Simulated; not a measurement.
## (MgO)2(LiF)2 [001] superlattice, started as rocksalt type: phonon inputs changed

Which inputs matter for the phonons of (MgO)2(LiF)2 [001] superlattice, started as rocksalt type, and which break the run?

Method: DFT LDA, scalar-relativistic, plane waves, PAW.

The structure was built from a prototype and need not be the compound's stable phase.

### 1. Set-up

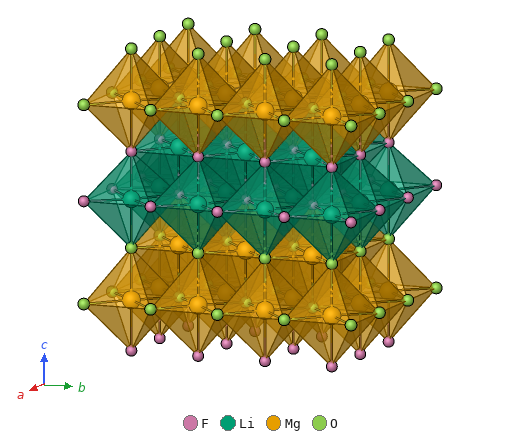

The cell as given, slightly off an axis (fluorine pink, lithium teal, magnesium orange, oxygen green). 2×3×1 cells are drawn. Some periodic images of atoms are drawn too.

### 2. Linear response at the zone centre

The cell comes from relaxations at this level that are not shown. The zone centre is the only wavevector solved here; it holds the modes that light can see, as far as symmetry allows. The response to a homogeneous field gives the Born charges and the dielectric tensor, and its change with displacement the Raman tensors.

Input file input.yaml:

```yaml
crystal:
  lattice:
    - [2.0414373566, 2.0414373566, 0.0]
    - [-2.0414373566, 2.0414373566, 0.0]
    - [0.0, 0.0, 8.0589599779]
  atoms:
    - { symbol: F, position: [0.5, 0.5, 0.5087918372] }
    - { symbol: F, position: [0.0, 0.0, 0.7412081628] }
    - { symbol: Li, position: [0.0, 0.0, 0.5021556656] }
    - { symbol: Li, position: [0.5, 0.5, 0.7478443344] }
    - { symbol: Mg, position: [0.0, 0.0, -0.0035054126] }
    - { symbol: Mg, position: [0.5, 0.5, 0.2535054126] }
    - { symbol: O, position: [0.5, 0.5, -0.0070899883] }
    - { symbol: O, position: [0.0, 0.0, 0.2570899883] }
kpoints:
  mp_grid: { grid: [8, 8, 4] }
hamiltonian:
  xc: lda
scf:
  occupations: { method: fixed }
output:
  eigenvalues: true
phonons:
  method: dfpt
  dielectric: true
  rigid_motions: translations
  raman: true
```

Command:

```
> dft run input.yaml --threads 4 --pin off --max-ram 14336MiB --backend cpu --events-out ev --progress --plain --runs-dir out
```

Numbers of over 12 decimals in the logs are rounded to 6 here.

Log:

```text
Engine: dft, aarch64-unknown-linux-gnu
Pseudopotentials: kind: paw
Pseudopotential: F, paw, valence charge 7, recommended cutoff 420 eV (normal), F.paw
Pseudopotential: Li, paw, valence charge 3, recommended cutoff 420 eV (normal), Li.paw
Pseudopotential: Mg, paw, valence charge 10, recommended cutoff 420 eV (normal), Mg.paw
Pseudopotential: O, paw, valence charge 6, recommended cutoff 420 eV (normal), O.paw
Functional definition: SPW92
  exchange = slater_x
  correlation = pw_c
Crystal: 8 atoms, lattice volume = 67.171 Å³
Basis set: ecut = 420 eV, 1295 PW (Γ), exchange–correlation on 40×40×120 points (8 copies of the dense FFT grid, shifted against one another)
Bands: 34, of which v1, the nominal top of the filled ones, is band 26 counted from 1 (25 counted from 0)
Symmetry: 16 space group operations
k-points: 78 of 256 (irreducible under 2 space group operations, time reversal used)
Non-local potential: F, projectors of the file, l = 0: 2, l = 1: 2, l = 2: 1
Non-local potential: Li, projectors of the file, l = 0: 3, l = 1: 2, l = 2: 1
Non-local potential: Mg, projectors of the file, l = 0: 3, l = 1: 2, l = 2: 1
Non-local potential: O, projectors of the file, l = 0: 2, l = 1: 2, l = 2: 1
PAW form: soft (Blöchl's): semilocal exchange-correlation on the pseudo side does not see the compensation charge
PAW frozen core: F, regenerated for the run's functional, and the local potential with it (the file was generated under x = pbe(κ = 0.804, μ = 0.219515), c = pbe(β = 0.066725))
PAW frozen core: Mg, regenerated for the run's functional, and the local potential with it (the file was generated under x = pbe(κ = 0.804, μ = 0.219515), c = pbe(β = 0.066725))
PAW frozen core: O, regenerated for the run's functional, and the local potential with it (the file was generated under x = pbe(κ = 0.804, μ = 0.219515), c = pbe(β = 0.066725))
PAW one-centre angular grid: F, 110 points (default); XC on 64 Gauss nodes
PAW one-centre angular grid: Li, 110 points (default); XC on 64 Gauss nodes
PAW one-centre angular grid: Mg, 110 points (default); XC on 64 Gauss nodes
PAW one-centre angular grid: O, 110 points (default); XC on 64 Gauss nodes
Initial density: superposition of atomic densities (neutral atoms: chi_scale 0, normalization atom), corrected by the library's trained network
Initial wavefunctions: pseudopotential atomic-orbital guess
Functional: x = slater, c = lda
SCF iter   1: F=—  HF=-6917.368874 eV  |F-HF|=—  |Δ(HF+E_count)|=         —  Δρ=2.07e-2  dr2=2.21e-1  ethr=1.77e-3  ⟨swp⟩=4.9  Hψ=10487  notcnv=0  defer=451
preconditioner: auto → Resta (q_TF=auto, 2.614 Å⁻¹)  ε∞=3.1  [insulator: Δε(μ)=5.514 eV  Ē_g=17.884 eV  n_scr=18 (ndim 8)  ℏωp=25.6 eV  f_vac=0.000  ε∞_Penn≈3.1]
SCF iter   2: F=—  HF=-6917.289376 eV  |F-HF|=—  |Δ(HF+E_count)|=   7.95e-2  Δρ=5.30e-3  dr2=8.08e-3  ethr=4.25e-4  ⟨swp⟩=2.2  Hψ=4287  notcnv=0  defer=456
SCF iter   3: F=—  HF=-6917.284725 eV  |F-HF|=—  |Δ(HF+E_count)|=   4.65e-3  Δρ=2.12e-3  dr2=2.43e-3  ethr=1.55e-5  ⟨swp⟩=2.0  Hψ=4460  notcnv=0  defer=468
SCF iter   4: F=—  HF=-6917.283781 eV  |F-HF|=—  |Δ(HF+E_count)|=   9.45e-4  Δρ=4.73e-4  dr2=1.27e-4  ethr=4.68e-6  ⟨swp⟩=2.0  Hψ=4460  notcnv=0  defer=468
SCF iter   5: F=—  HF=-6917.283745 eV  |F-HF|=—  |Δ(HF+E_count)|=   3.60e-5  Δρ=8.50e-5  dr2=5.76e-6  ethr=2.44e-7  ⟨swp⟩=2.7  Hψ=4038  notcnv=0  defer=374
SCF iter   6: F=—  HF=-6917.283742 eV  |F-HF|=—  |Δ(HF+E_count)|=   2.04e-6  Δρ=4.79e-5  dr2=9.55e-7  ethr=1.11e-8  ⟨swp⟩=2.0  Hψ=3305  notcnv=0  defer=231
SCF iter   7: F=—  HF=-6917.283743 eV  |F-HF|=—  |Δ(HF+E_count)|=   8.16e-7  Δρ=2.24e-5  dr2=2.33e-7  ethr=1.84e-9  ⟨swp⟩=2.0  Hψ=3817  notcnv=0  defer=220
SCF iter   8: F=—  HF=-6917.283743 eV  |F-HF|=—  |Δ(HF+E_count)|=   6.34e-8  Δρ=4.81e-6  dr2=1.17e-8  ethr=4.49e-10  ⟨swp⟩=2.0  Hψ=3368  notcnv=0  defer=220
SCF iter   9: F=—  HF=-6917.283743 eV  |F-HF|=—  |Δ(HF+E_count)|=   2.86e-9  Δρ=6.02e-7  dr2=1.72e-10  ethr=2.25e-11  ⟨swp⟩=2.0  Hψ=3586  notcnv=0  defer=220
SCF iter  10: F=-6917.283743 eV  HF=-6917.283743 eV  |F-HF|=0.00e0  |Δ(HF+E_count)|=  3.91e-11  Δρ=4.46e-8  dr2=8.86e-13  ethr=1.00e-12  ⟨swp⟩=11.6  Hψ=14859  notcnv=0
SCF 1 converged in 10 iterations: F = -6917.283743 eV  dr2 = 8.86e-13
  greatest PAW one-centre occupation: 1.001 electrons in one spin orbital (limit 2), on the Mg atom at site 5 (counted from 0), in its partial waves of l = 1
DFPT response loops at Γ: preconditioner auto → Resta (q_TF=auto, 2.614 Å⁻¹)  ε∞=3.2 (no band partly filled); β = 1.00, the filter's whole step (`scf.mixing.beta` (0.50) is not read by the response loops at its default; to damp them type it under 1.00, their step now; it binds the ground state too); Broyden in place of MSR1
── the response to a field inside a basis, on 8×8×4 k-points: an SCF that follows is theirs, and a resumed run solves both again ──
Bands: 27, of which v1, the nominal top of the filled ones, is band 26 counted from 1 (25 counted from 0)
k-points: 20 of 256
Initial density: handed on by an earlier stage of this run
Initial wavefunctions: pseudopotential atomic-orbital guess (no wavefunctions were taken with the density)
Eigensolver: Dense (20 Hₖ)
SCF iter   1: F=—  HF=-6917.259711 eV  |F-HF|=—  |Δ(HF+E_count)|=         —  Δρ=7.44e-4  dr2=8.16e-5  ethr=1.00e-1
preconditioner: auto → Resta (q_TF=auto, 2.614 Å⁻¹)  ε∞=3.8  [insulator: Δε(μ)=6.184 eV  Ē_g=15.246 eV  n_scr=18 (ndim 8)  ℏωp=25.6 eV  f_vac=0.000  ε∞_Penn≈3.8]
SCF iter   2: F=—  HF=-6917.259677 eV  |F-HF|=—  |Δ(HF+E_count)|=   3.40e-5  Δρ=2.68e-4  dr2=1.77e-5  ethr=1.57e-7
SCF iter   3: F=—  HF=-6917.259672 eV  |F-HF|=—  |Δ(HF+E_count)|=   4.82e-6  Δρ=1.26e-4  dr2=3.26e-6  ethr=3.41e-8
SCF iter   4: F=—  HF=-6917.259671 eV  |F-HF|=—  |Δ(HF+E_count)|=   1.20e-6  Δρ=6.63e-6  dr2=1.41e-8  ethr=6.27e-9
SCF iter   5: F=—  HF=-6917.259671 eV  |F-HF|=—  |Δ(HF+E_count)|=   2.29e-9  Δρ=3.96e-6  dr2=6.27e-9  ethr=2.70e-11
SCF iter   6: F=-6917.259671 eV  HF=-6917.259671 eV  |F-HF|=1.55e-11  |Δ(HF+E_count)|=   1.68e-9  Δρ=5.22e-7  dr2=1.00e-10  ethr=1.20e-11
SCF 1 converged in 6 iterations: F = -6917.259671 eV  dr2 = 1.00e-10
DFPT response loops at Γ: preconditioner auto → Resta (q_TF=auto, 2.614 Å⁻¹)  ε∞=3.1 (no band partly filled); β = 1.00, the filter's whole step (`scf.mixing.beta` (0.50) is not read by the response loops at its default; to damp them type it under 1.00, their step now; it binds the ground state too); Broyden in place of MSR1
DFPT response loops at Γ: mixed as the last ones told, above
SCF converged after 10 iterations
Free energy (F): -6917.283743 eV
Harris-Foulkes:  -6917.283743 eV  (|F-HF|=0.00e0)
[...]
ASR residual per site (eV/Å²): 2.06e-5 2.06e-5 4.40e-6 4.40e-6 1.89e-6 1.89e-6 2.77e-5 2.77e-5
  Γ frequencies (cm⁻¹): 0.00 0.00 0.00 191.03 191.03 202.47 202.47 250.24 250.24 251.51 251.51 293.90 293.90 305.01 307.81 405.77 435.14 472.10 472.10 488.67 491.71 491.71 596.56 603.59
  ε∞ (high-frequency dielectric tensor):
        2.667184    -0.000000     0.000000
       -0.000000     2.667184     0.000000
        0.000000     0.000000     2.559852
  ε⁰ (static dielectric tensor: ions relaxed, cell fixed):
       11.383754    -0.000000    -0.000000
       -0.000000    11.383754    -0.000000
       -0.000000    -0.000000     8.069709
  ε⁰ − ε∞ (ionic part):
        8.716570    -0.000000    -0.000000
       -0.000000     8.716570    -0.000000
       -0.000000    -0.000000     5.509857
  softest optical mode at Γ: 191.03 cm⁻¹; the repairs (sum rule, projections) moved no ω² at Γ by more than (1.56 cm⁻¹)²
  Born effective charges Z* (e; rows j = field, columns β = displacement):
    site 0:
        -1.06910    0.00000   -0.00000
         0.00000   -1.06910   -0.00000
         0.00000   -0.00000   -1.34293
    site 1:
        -1.06910    0.00000    0.00000
         0.00000   -1.06910    0.00000
         0.00000   -0.00000   -1.34293
    site 2:
         1.03556   -0.00000    0.00000
        -0.00000    1.03556   -0.00000
         0.00000   -0.00000    1.19635
    site 3:
         1.03556   -0.00000    0.00000
        -0.00000    1.03556   -0.00000
         0.00000   -0.00000    1.19635
    site 4:
         1.96621   -0.00000    0.00000
         0.00000    1.96621    0.00000
         0.00000   -0.00000    1.67677
    site 5:
         1.96621   -0.00000    0.00000
        -0.00000    1.96621   -0.00000
         0.00000   -0.00000    1.67677
    site 6:
        -1.93268    0.00000   -0.00000
         0.00000   -1.93268    0.00000
        -0.00000    0.00000   -1.53019
    site 7:
        -1.93268    0.00000   -0.00000
        -0.00000   -1.93268    0.00000
        -0.00000    0.00000   -1.53019
  Z* charge neutrality: 4.376e-3 e pre-enforcement
  solved inside a basis spanned on kpoints, on 8×8×4 k-points: ε∞ is read to err by 6.7e-3, Z* by 1.1e-2 e (field_mesh: kpoints solves on kpoints); Z* is corrected for what the basis lacks
  Raman tensors (in the event stream and the table raman_tensors.tsv): an entry may err by 8.5e-2 Å², one of the second-order susceptibility by 4.4e-20 pm/V (basis, points and sum rule); their sum over the sites missed zero by 1.110e-16 Å² ahead of its enforcement
  optical modes at Γ without the LO–TO term, one row a degenerate level:
      ω (cm⁻¹)  modes    IR ((D/Å)²/amu)  static Raman (Å⁴/amu)  depolarisation
        191.03      2             5.1690                 0.0000               —
        202.47      2             0.0000                 0.0520           0.750
        250.24      2             0.0000                 0.0431           0.750
        251.51      2            15.8248                 0.0000               —
        293.90      2             0.0000                 0.0254           0.750
        305.01      1             3.3607                 0.0000               —
        307.81      1             0.0000                 2.0736           0.015
        405.77      1            22.6203                 0.0000               —
        435.14      1             0.0000                 0.0096           0.175
        472.10      2            35.0418                 0.0000               —
        488.67      1             0.0000                 0.2713           0.021
        491.71      2             0.0000                 0.0959           0.750
        596.56      1             0.0055                 0.0000               —
        603.59      1             0.0000                 0.2292           0.149
  optical modes at Γ + LO–TO along q̂ = [1.0000, 0.0000, 0.0000]:
      ω (cm⁻¹)  modes    IR ((D/Å)²/amu)  static Raman (Å⁴/amu)  depolarisation
        191.03      1             2.5845                 0.0000               —
        202.47      2             0.0000                 0.0520           0.750
        203.16      1             0.0543                 0.0000               —
        250.24      2             0.0000                 0.0431           0.750
        251.51      1             7.9124                 0.0000               —
        293.90      2             0.0000                 0.0254           0.750
        305.01      1             3.3607                 0.0000               —
        307.81      1             0.0000                 2.0736           0.015
        322.75      1             1.0797                 0.0000               —
        405.77      1            22.6203                 0.0000               —
        435.14      1             0.0000                 0.0096           0.175
        472.10      1            17.5209                 0.0000               —
        488.67      1             0.0000                 0.2713           0.021
        491.71      2             0.0000                 0.0959           0.750
        596.56      1             0.0055                 0.0000               —
        603.59      1             0.0000                 0.2292           0.149
        714.66      1            26.8838                 0.0000               —
  optical modes at Γ + LO–TO along q̂ = [0.0000, 1.0000, 0.0000]:
      ω (cm⁻¹)  modes    IR ((D/Å)²/amu)  static Raman (Å⁴/amu)  depolarisation
        191.03      1             2.5845                 0.0000               —
        202.47      2             0.0000                 0.0520           0.750
        203.16      1             0.0543                 0.0000               —
        250.24      2             0.0000                 0.0431           0.750
        251.51      1             7.9124                 0.0000               —
        293.90      2             0.0000                 0.0254           0.750
        305.01      1             3.3607                 0.0000               —
        307.81      1             0.0000                 2.0736           0.015
        322.75      1             1.0797                 0.0000               —
        405.77      1            22.6203                 0.0000               —
        435.14      1             0.0000                 0.0096           0.175
        472.10      1            17.5209                 0.0000               —
        488.67      1             0.0000                 0.2713           0.021
        491.71      2             0.0000                 0.0959           0.750
        596.56      1             0.0055                 0.0000               —
        603.59      1             0.0000                 0.2292           0.149
        714.66      1            26.8838                 0.0000               —
  optical modes at Γ + LO–TO along q̂ = [0.0000, 0.0000, 1.0000]:
      ω (cm⁻¹)  modes    IR ((D/Å)²/amu)  static Raman (Å⁴/amu)  depolarisation
        191.03      2             5.1690                 0.0000               —
        202.47      2             0.0000                 0.0520           0.750
        250.24      2             0.0000                 0.0431           0.750
        251.51      2            15.8248                 0.0000               —
        293.90      2             0.0000                 0.0254           0.750
        307.81      1             0.0000                 2.0736           0.015
        317.43      1             0.1052                 0.0000               —
        435.14      1             0.0000                 0.0096           0.175
        472.10      2            35.0418                 0.0000               —
        488.67      1             0.0000                 0.2713           0.021
        491.71      2             0.0000                 0.0959           0.750
        596.47      1             0.0140                 0.0000               —
        603.59      1             0.0000                 0.2292           0.149
        692.36      1            25.8673                 0.0000               —
[key lines of the parts left out:]
Fermi energy:    6.010467 eV
```

Wall time 4.3 min (4 threads of Arm Neoverse N1, shared host); peak memory 1.4 GiB; 16 min of CPU time.

In the SCF lines HF is the Harris–Foulkes energy and dr2 the Hartree energy of the density residual, in eV; the loop may stop once dr2 is under the threshold and the program's other checks hold. Hψ counts applications of the Hamiltonian.

This step gave:

| Quantity | Value |
| --- | --- |
| gap on the k-mesh | 5.763 eV |
| volume per atom | 8.396 Å³ |
| sum-rule residual before enforcement | 2.77e-5 eV/Å² |
| miss of the charge sum rule | 0.004376 e |
| estimated error of the dielectric tensor | 0.006676 |
| estimated error of the Born charges | 0.01146 e |
| point group | 4/mmm |
| highest optical mode at the zone centre (no LO-TO term) | 603.6 cm⁻¹ |
| lowest optical zone-centre mode | 191.0 cm⁻¹ |
| mean high-frequency dielectric constant | 2.631 |
| largest Born charge (third of the trace) | 1.870 e |
| mean static dielectric constant | 10.28 |
| top of the zone-centre spectrum with the field | 714.7 cm⁻¹ |

Without the LO-TO term. Patterns of degenerate modes are one choice out of their space. The modes at Γ (shares of kinetic energy by element, %):

```
mode  frequency (cm⁻¹)  symmetry  F %  Li %  Mg %  O %
   1               0.0  acoustic   29    10    37   24
   2               0.0  acoustic   29    10    37   24
   3               0.0  acoustic   29    10    37   24
   4             191.0        Eu   67     0    23   10
   5             191.0        Eu   67     0    23   10
   6             202.5        Eg   56     8    23   13
   7             202.5        Eg   56     8    23   13
   8             250.2        Eg   42    24    26    8
   9             250.2        Eg   42    24    26    8
  10             251.5        Eu    4    90     4    2
  11             251.5        Eu    4    90     4    2
  12             293.9        Eg    2    68    22    8
  13             293.9        Eg    2    68    22    8
  14             305.0       A2u   57     3    36    4
  15             307.8       A1g   43     7    38   12
  16             405.8       A2u    2    51     7   40
  17             435.1       A1g   44     6    37   13
  18             472.1        Eu    0     0    36   64
  19             472.1        Eu    0     0    36   64
  20             488.7       A1g    6    45    13   36
  21             491.7        Eg    0     0    28   71
  22             491.7        Eg    0     0    28   71
  23             596.6       A2u   13    35    21   31
  24             603.6       A1g    7    42    12   39
```

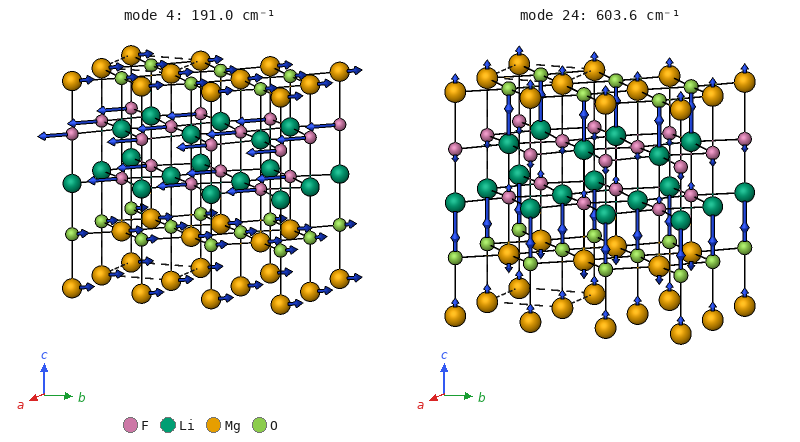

Displacement patterns of modes 4 and 24 at Γ; arrows are exaggerated. 2×3×1 cells are drawn. Some periodic images of atoms are drawn too.

Before it was imposed, the acoustic sum rule was missed by 2.8e-5 eV/Å² and the charge sum rule by 0.0044 e. Small misses are needed for a sound result but don't prove that mesh and cutoff are converged. The lowest optical mode is real, 191 cm⁻¹.

### 3. Test: a supercell key

The change under test: a supercell key. Against the base run the input also has no field response, no Raman tensors and a cap on SCF iterations.

input.yaml: that of step 2 with these lines changed.

```diff
@@ -20,2 +20,3 @@
   occupations: { method: fixed }
+  max_iter: 80
 output:
@@ -24,4 +25,2 @@
   method: dfpt
-  dielectric: true
-  rigid_motions: translations
-  raman: true
+  supercell: [2, 2, 2]
```

Log:

```text
Error: invalid value for `phonons.supercell`: set with method: dfpt — a finite-displacement knob: the key is read under method: fd alone, which displaces atoms in that supercell; dfpt displaces nothing. How far the force constants reach is set under fd by supercell's repeats or qmesh's divisions, and under dfpt by the divisions of qmesh, the mesh of wave vectors that it solves, the costly one; without qmesh dfpt forms no density of states and no thermodynamic sums. Remove supercell
```

The job ended after 0.03 s (4 threads; peak memory 0.031 GiB).

The program refused the input before any cycle.

The program's message: “Error: invalid value for `phonons.supercell`: set with method: dfpt — a finite-displacement knob: the key is read under method: fd alone, which displaces atoms in that supercell; dfpt displaces nothin …”

The fault put into the input: a supercell asked of linear response.

[end of part 1 of 2]

[Logs are printed without paths, hosts, clocks, repeated set-up lines and the standing remarks that a program may print on its own settings, such as how far it seeks lower states.]

[Hosts, paths, dates, database ids (printed as entryN), source tags and the programs' standing remarks are cut or masked in the printed files.]
